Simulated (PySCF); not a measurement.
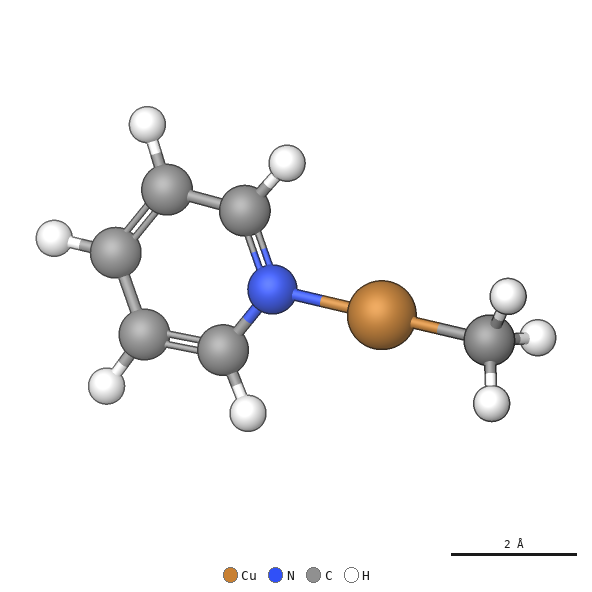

(Drawn from a calculation with PySCF.)

Multiple sticks mark multiple bonds (one Kekulé form).

The species is neutral and a spin singlet.

**Give the formula.**

C₆H₈CuN, 16 atoms: 6 carbon, 8 hydrogen, 1 copper and 1 nitrogen.

**Count the bonded pairs by element.**

8 C–H, 4 C–C, 2 C–N, 1 C–Cu, 1 Cu–N.

**Give the symmetry (Schoenflies symbol).**

Cs.

**Give a SMILES string for it.**

[CH3][Cu]<-[n]1ccccc1

Cost: the PBE0-D3(BJ)/def2-SVP geometry optimisation behind this (16 atoms in its input) took 3.3 min on one thread of Arm Neoverse V1, with a peak memory of 0.73 GiB. The host was shared, so the time is rough.
